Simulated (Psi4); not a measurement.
**BSiH4O2F (SMILES OB(F)O[SiH3]): CAM-B3LYP/pcseg-1**

Aim: the energy change on altering one bond length of BSiH4O2F at CAM-B3LYP/pcseg-1, from 2 runs. 

Program for the calculation: Psi4 1.11.

### Step 1. The system as given

BSiH4O2F: 9 atoms, total charge 0, spin state singlet. As SMILES, `OB(F)O[SiH3]`. The shape is that of a PBE0-D4/def2-TZVP optimisation. This is one conformer, not always the lowest.

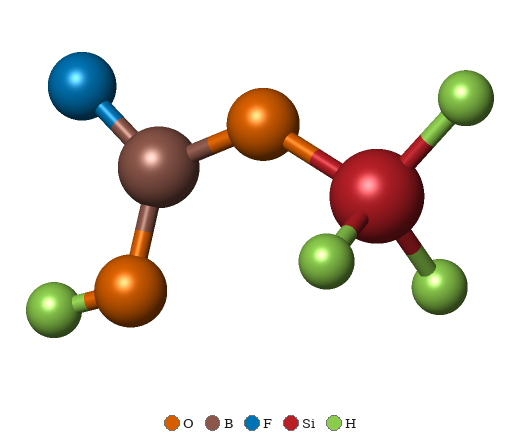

Viewed from a chosen angle; oxygen orange, boron brown, fluorine blue, silicon red, hydrogen green.

### Step 2. A single-point energy at CAM-B3LYP/pcseg-1

input.in

```
memory 1600 MB

molecule system {
  O     -3.05020694     1.05201053     0.74455209
  B     -0.74719771     2.18660210     0.66650640
  F     -0.52402105     4.63134079     1.24325082
  O      1.33962685     0.88231313     0.01171630
  Si     1.76538215    -2.10685566    -0.80313360
  H     -4.38888892     2.17299607     1.23606986
  H      4.50113866    -2.40732211    -1.30561178
  H      0.29196269    -2.69777302    -3.11389071
  H      0.97925608    -3.80023924     1.28841527
  units bohr
  symmetry c1
}

set {
  basis                pcseg-1
  reference            rks
  puream               true
  scf_type             pk
  dft_radial_points    99
  dft_spherical_points 590
}

energy_value, wavefunction = energy("cam-b3lyp", return_wfn=True)
```

Launch:

```sh
$ psi4 -i input.in -o input.out -n 1
```

input.out:

```text
[...]
  Running in c1 symmetry.
[...]
  Nuclear repulsion =  222.106224998276275
[...]
  Multiplicity = 1
[...]
  Nalpha       = 24
  Nbeta        = 24
[...]
    Number of basis functions: 94
[...]
   @RKS iter   1:  -566.83152580711987   -6.15373e-01   9.21991e-03 ADIIS/DIIS
[...]
   @RKS iter   8:  -567.10218165493211   -1.74319e-07   8.45777e-07 DIIS
[...]
    Orbital Energies [Eh]
    ---------------------
    Doubly Occupied:
       1A    -66.214978     2A    -24.749291     3A    -19.226852
       4A    -19.206952     5A     -6.929411     6A     -5.385774
       7A     -3.750192     8A     -3.746830     9A     -3.746812
      10A     -1.299793    11A     -1.138393    12A     -1.104965
      13A     -0.687499    14A     -0.649281    15A     -0.614473
      16A     -0.558038    17A     -0.549195    18A     -0.508382
      19A     -0.476702    20A     -0.467580    21A     -0.450314
      22A     -0.433169    23A     -0.396852    24A     -0.391076
[...]
  @RKS Final Energy:  -567.10218165493211
   => Energetics <=
    Nuclear Repulsion Energy =            222.1062249982762751
    One-Electron Energy =               -1225.2399985576294057
    Two-Electron Energy =                 476.4549364347433311
    DFT Exchange-Correlation Energy =     -40.4233445303223604
    Empirical Dispersion Energy =           0.0000000000000000
    VV10 Nonlocal Energy =                  0.0000000000000000
    Total Energy =                       -567.1021816549321102
[...]
 Multipole Moments:
 ------------------------------------------------------------------------------------
     Multipole            Electronic (a.u.)      Nuclear  (a.u.)        Total (a.u.)
 ------------------------------------------------------------------------------------
 L = 1.  Multiply by 2.5417464519 to convert [e a0] to [Debye]
 Dipole X            :         -1.7929566            1.2854045           -0.5075521
 Dipole Y            :          7.3175254           -7.5942871           -0.2767617
 Dipole Z            :          2.1133782           -2.1025089            0.0108693
 Magnitude           :                                                    0.5782079
[...]
```

It took 15 s on 1 thread of INTEL XEON PLATINUM 8581C at 2.10GHz (Emerald Rapids), shared host; peak memory 0.98 GiB.

### Step 3. The distorted shape at the same level

job.dat

```
memory 1.6 GB

molecule {
  O     -4.41804929     1.20223998     0.99578551
  B     -2.11504006     2.33683155     0.91773982
  F     -1.89186340     4.78157023     1.49448424
  O     -0.02821550     1.03254258     0.26294972
  Si     0.39753980    -1.95662621    -0.55190018
  H     -5.75673127     2.32322552     1.48730328
  H      4.50113866    -2.40732211    -1.30561178
  H     -1.07587966    -2.54754357    -2.86265729
  H     -0.38858627    -3.65000979     1.53964869
  units bohr
  symmetry c1
}

set globals {
  basis pcseg-1
  reference rks
  puream true
  scf_type pk
  dft_radial_points 99
  dft_spherical_points 590
}

energy_value, wavefunction = energy('cam-b3lyp', return_wfn=True)
```

Launch:

```sh
$ psi4 job.dat job.out -n 1
```

job.out:

```text
[...]
  Running in c1 symmetry.
[...]
  Nuclear repulsion =  219.684446693999547
[...]
  Multiplicity = 1
[...]
  Nalpha       = 24
  Nbeta        = 24
[...]
    Number of basis functions: 94
[...]
   @RKS iter   1:  -566.74616728877936   -6.84026e-01   9.27486e-03 DIIS/ADIIS
[...]
   @RKS iter   8:  -567.02484461214954   -2.20062e-07   9.74482e-07 DIIS
[...]
    Orbital Energies [Eh]
    ---------------------
    Doubly Occupied:
       1A    -66.258396     2A    -24.756164     3A    -19.234938
       4A    -19.220971     5A     -6.939836     6A     -5.421951
       7A     -3.786234     8A     -3.784709     9A     -3.782580
      10A     -1.306606    11A     -1.147707    12A     -1.117037
      13A     -0.695279    14A     -0.657320    15A     -0.619808
      16A     -0.562667    17A     -0.557100    18A     -0.517716
      19A     -0.488134    20A     -0.466901    21A     -0.452431
      22A     -0.442714    23A     -0.405100    24A     -0.340067
[...]
  @RKS Final Energy:  -567.02484461214954
   => Energetics <=
    Nuclear Repulsion Energy =            219.6844466939995471
    One-Electron Energy =               -1219.7459235347023423
    Two-Electron Energy =                 473.3621096166438633
    DFT Exchange-Correlation Energy =     -40.3254773880907038
    Empirical Dispersion Energy =           0.0000000000000000
    VV10 Nonlocal Energy =                  0.0000000000000000
    Total Energy =                       -567.0248446121496499
[...]
 Multipole Moments:
 ------------------------------------------------------------------------------------
     Multipole            Electronic (a.u.)      Nuclear  (a.u.)        Total (a.u.)
 ------------------------------------------------------------------------------------
 L = 1.  Multiply by 2.5417464519 to convert [e a0] to [Debye]
 Dipole X            :         -3.0050662            1.9493517           -1.0557145
 Dipole Y            :          7.4832726           -7.6672081           -0.1839355
 Dipole Z            :          2.3441849           -2.2244569            0.1197280
 Magnitude           :                                                    1.0782857
[...]
```

It took 15 s on 1 thread of INTEL XEON PLATINUM 8581C at 2.10GHz (Emerald Rapids), shared host; peak memory 0.97 GiB.

### Step 4. What came out

At CAM-B3LYP/pcseg-1:

| quantity | value |
| --- | --- |
| first shape: total energy | -567.10218 Eh |
| first shape: dipole moment | 1.47 D |
| first shape: HOMO energy | -10.64 eV |
| first shape: LUMO energy | 1.08 eV |
| first shape: HOMO–LUMO gap | 11.72 eV |
| distorted shape: total energy | -567.02484 Eh |
| distorted shape: dipole moment | 2.74 D |
| distorted shape: HOMO energy | -9.25 eV |
| distorted shape: LUMO energy | -0.20 eV |
| distorted shape: HOMO–LUMO gap | 9.05 eV |
| energy change with the Si5–H7 bond stretched from 1.480 to 2.221 Å | 2.104 eV |

With the Si5–H7 bond stretched from 1.480 to 2.221 Å the energy rises by 2.10 eV (203 kJ/mol). The first shape isn't relaxed at this level, so the change isn't measured from a minimum.
